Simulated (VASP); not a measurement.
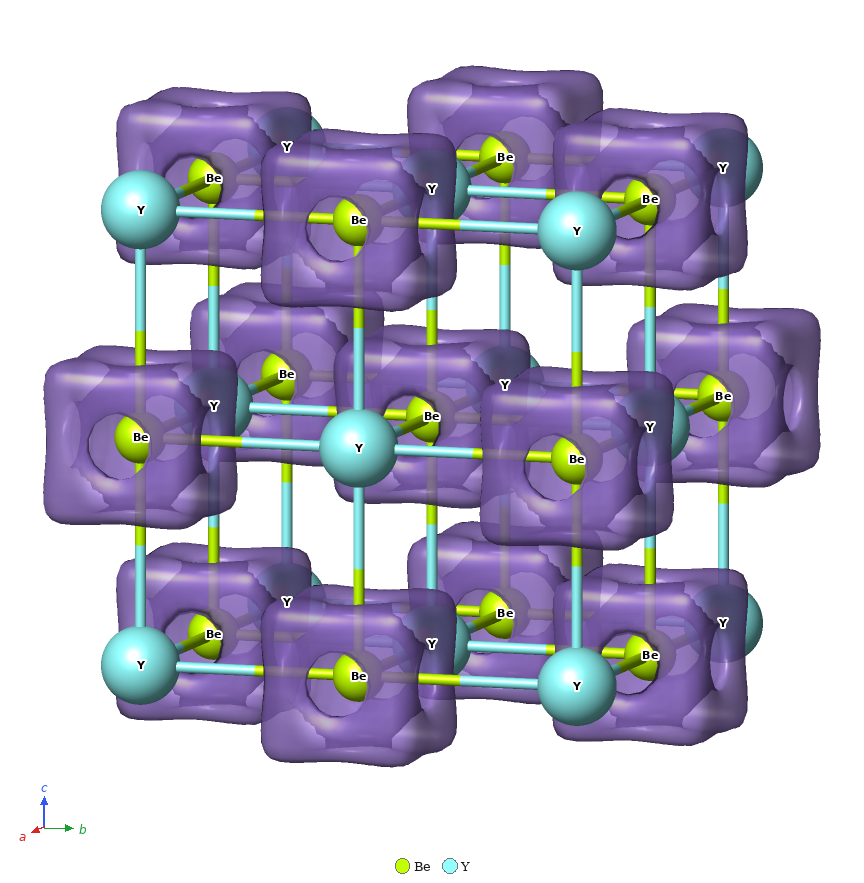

Figure 1: YBe. Isosurface of the electron localisation function at 0.65 (purple), seen slightly off an axis. Only the valence region is drawn (cores and ρ < 0.01 e/Å³ removed). Sticks mark near contacts.

Space group Fm-3m; a generated structure, not necessarily the stable one; computed pressure about 29 GPa in this cell.

All numbers below come from VASP, Kohn-Sham DFT of a periodic cell, PBE, VASP PAW PBE potentials, recommended.

Core electrons are frozen (PAW), and the valence fields are smoothed inside the atomic spheres.

Q: Describe the localisation domains.

A: The ELF exceeds this value in four regions wrapped around Be (the valence shell of each), counted in one cell of 8 atoms. Any copies at cell faces, edges or corners count once.

Values along some short contacts:
Y–Be (2.57 Å): the ELF is about 0.15 at the midpoint (no shared electron pair shows on this line).

Run time: the PBE single point behind this (2 atoms in its input) took 32 s (wall time) on one MPI rank of Intel Xeon Platinum 8488C (Sapphire Rapids). The command was `mpirun -np 1 vasp_std > vasp.out`. The host was shared with other jobs.
